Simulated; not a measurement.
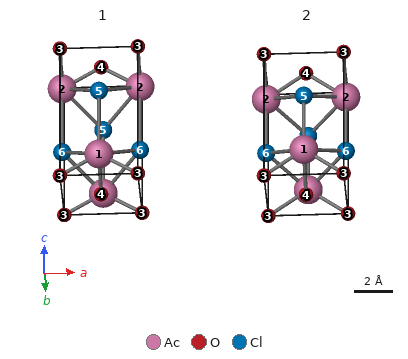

Two geometries of solid AcClO (built on the PbFCl type) (coarse preliminary run), drawn at one scale. One is the start of a relaxation, the other its converged end. Style: ball-and-stick. Shown: the cell of the calculation, from a free direction.

The calculation used DFT PBEsol, scalar-relativistic, plane waves, PAW. Set-up: plane-wave cutoff 600 eV; k-point mesh 4 × 4 × 4; occupations gaussian; smearing width 0.05 eV; no spin polarisation; cell relaxed at fixed volume; force threshold 0.04 eV/Å; at most 40 steps.

Question: Which one is relaxed?

Answer: Structure 1 is the relaxed one. The largest moves relative to the cell, 0.35 Å, are those of Ac1 and Ac2. Ac1 goes along −c. Largest moves by element: Ac 0.35 Å, Cl 0.08 Å. O stays in place. The drawn cell changes at constant volume: a = b 4.303 → 4.207 Å (−2.2 %), c 7.587 → 7.939 Å (+4.6 %). Some distances before and after: Ac1–Cl5 3.368 → 3.956 Å, Ac1–Cl5 (another image) 4.219 → 3.983 Å, Ac1–O3 2.659 → 2.465 Å, Ac1–Cl6 3.234 → 3.294 Å. Bond angles that change, for instance: Ac2–Cl5–Ac2 140.4° → 129.1°, Ac1–O3–Ac1 108.1° → 117.2°, Ac1–O3–Ac2 110.2° → 105.8°. The space group stays P4/nmm (No. 129). The energy falls by 235 meV per atom in 7 accepted moves (8 points after the start). The largest force component goes from 4.3 to 0.0039 eV/Å. Pressure: −11.25 GPa at the start and −3.14 GPa at the end. At 1 point the geometry stayed and the basis and grid were re-selected for the new cell (energy shift of less than 0.05 meV per atom at most each time).

Run time: a run of the PBEsol fixed-volume relaxation behind this (6 atoms in its input) took 35 s on 4 threads of Arm Neoverse V1, with a peak memory of 0.88 GiB. Command: `dft run input.yaml --threads 4 --pin off --max-ram 8192MiB --backend cpu --events-out ev --progress --plain --runs-dir out`. The host was shared, so the time is rough. The program was a development build.
